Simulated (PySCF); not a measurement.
## Electronic structure of C$_{5}$H$_{11}$NSi in real space

The calculation's input:

```
{"job": {"kind": "nmr", "xc": "PBE0", "basis": "pcSseg-1"}, "charge": 0, "multiplicity": 1}
C      2.220158    -0.162865    -0.109982
C      1.256463     0.395986     0.954502
C      0.009079    -0.455023     0.643942
N     -1.233769     0.248473     0.803740
C     -2.341145    -0.092354    -0.043831
C     -1.644255     1.203193    -0.188693
Si     0.787320    -1.008628    -1.046273
H      2.932932    -0.864074     0.320080
H      2.793685     0.603381    -0.626481
H      1.035312     1.447108     0.770244
H      1.614519     0.301418     1.978994
H     -0.043296    -1.310520     1.327884
H     -2.181804    -0.839475    -0.817864
H     -3.307523    -0.136131     0.439398
H     -2.102593     2.102991     0.198845
H     -1.023820     1.352559    -1.066187
H      0.851091    -2.450588    -1.275715
H      0.368885    -0.329135    -2.274259
```

Launched as:

```sh
OMP_NUM_THREADS=1 python probes_run.py task.json out
```

Geometry: GFN2-xTB.

These are results of PBE0/pcSseg-1, SCF density, gas phase, non-relativistic in PySCF, not measurements.

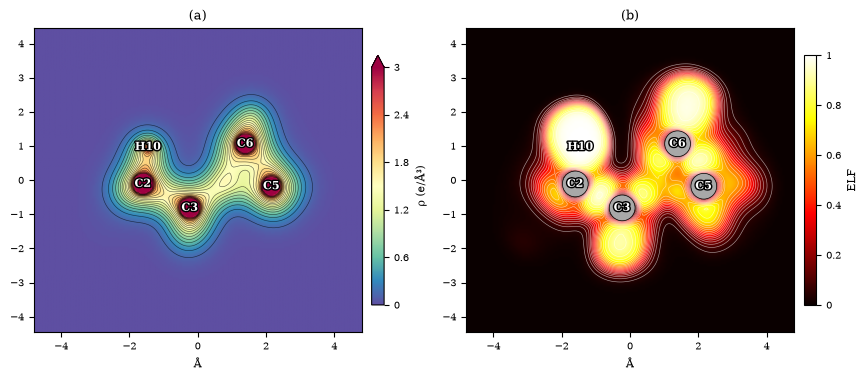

Figure 1. (a) electron density; (b) electron localisation function on the plane of atoms C3, C2 and H10. Grey discs cover the atomic cores in the ELF map.

What do the fields say about this system?

Answer.
- Atoms in the plane: C and H.
- C–C (1.48 Å): ρ is about 1.7 e/Å³ halfway; the ELF peaks at about 0.85 between the atoms; localised, covalent bonding.
- C–H (1.09 Å): the density is about 2 e/Å³ at the midpoint; the ELF climbs to about 1 towards the hydrogen, as it does in any bond to H (a covalent bond by its length).
- C–C (1.54 Å): ρ at the midpoint is about 1.6 e/Å³; the ELF peaks at about 0.95 between the atoms: localised, covalent bonding.

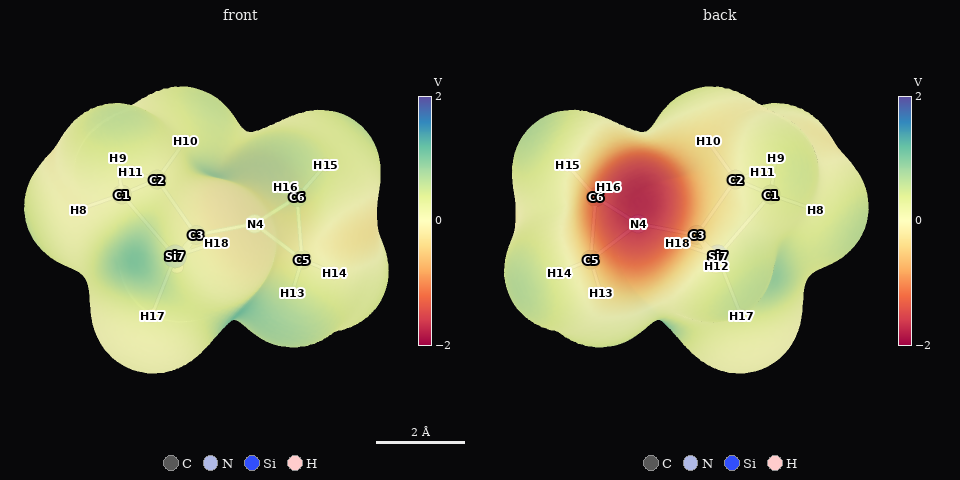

Figure 2. The molecular electrostatic potential painted on the density surface at 0.002 e/bohr³, seen from the front and from behind; red is negative and blue positive.

Where is the surface potential most negative and most positive?

Answer. The most negative region (about −1.8 V) lies over N4, the most positive (about +1.1 V) over Si7. N4 is a likely acceptor of a hydrogen bond.

How polar is the molecule by this calculation?

Answer. Its dipole moment is 0.83 D.

The PBE0/pcSseg-1 NMR shielding run behind this (18 atoms in its input) took 58 s (wall time) on one thread of Arm Neoverse N1, with a peak memory of 0.82 GiB. The host was shared, so the time is rough.
